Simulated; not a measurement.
# GeH₄O₃···HF: what the fields show

```csv
atom,x (Å),y (Å),z (Å)
Ge,-0.8506,0.2411,0.3658
F,2.3087,0.1062,-0.3520
O,0.4082,0.4092,1.5747
O,-1.4481,-1.4176,0.1930
O,0.0004,0.6585,-1.1916
H,1.5408,0.3734,-0.8655
H,-2.0456,1.1569,0.6017
H,1.2898,0.3079,1.1584
H,-0.8075,-2.0808,0.4878
H,-0.3963,0.2454,-1.9722
```

Level of theory: RKS B3LYP-D4/def2-SVP.

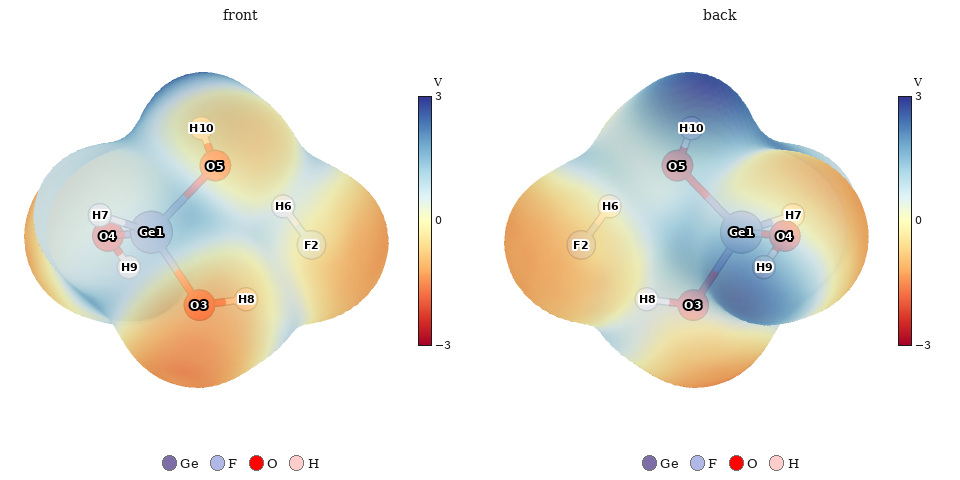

Figure 1. The molecular electrostatic potential painted on the density surface at 0.002 e/bohr³, seen from the front and from behind; red is negative and blue positive.

Describe the electrostatic potential map.

Answer. The most negative region (about −1.5 V) lies over O3, the most positive (about +2.8 V) over H10. O3 is a likely acceptor of a hydrogen bond.

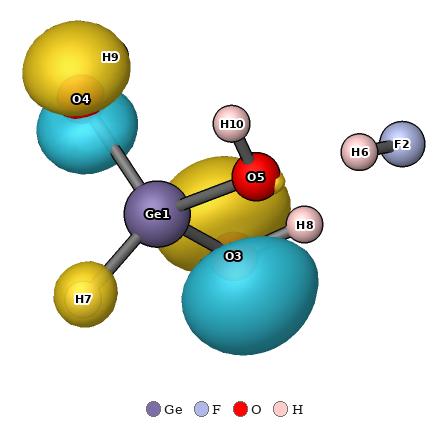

Figure 2. The HOMO at ±0.15 Å⁻³ᐟ² (yellow and cyan are the two phases), seen from one side.

Describe this orbital and give its energy.

Answer. Its weight (Hirshfeld) is mainly on O3 (about 60 %), O4 (about 20 %) and Ge1 (about 10 %). Its energy is −8.56 eV.

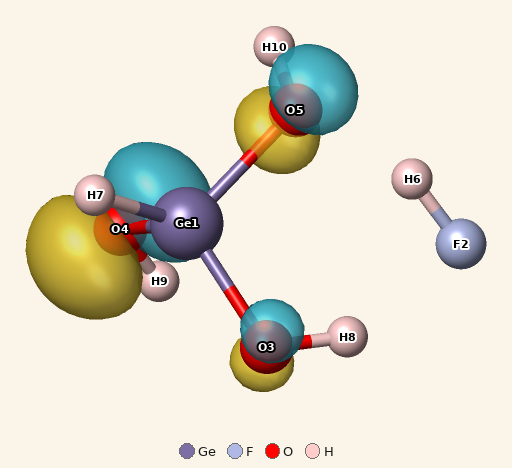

Figure 3. The HOMO−1 at ±0.2 Å⁻³ᐟ² (yellow and cyan are the two phases), seen across its widest extent.

Where does this orbital lie, and at what energy?

Answer. By Hirshfeld shares it lies mainly on O4 (about 60 %), O5 (about 15 %), Ge1 (about 10 %) and O3 (about 5 %). Its energy is −8.93 eV.

Time and hardware: the B3LYP-D4/def2-SVP relaxation behind this (10 atoms in its input) needed 2.1 min of wall time on 2 threads of Arm Neoverse V1, with a peak memory of 0.27 GiB. Command: `dft run input.yaml --threads 2 --pin off --max-ram 3072MiB --backend cpu --events-out ev --progress --plain --runs-dir out`. The host was shared, so the time is rough. The program was a development build.
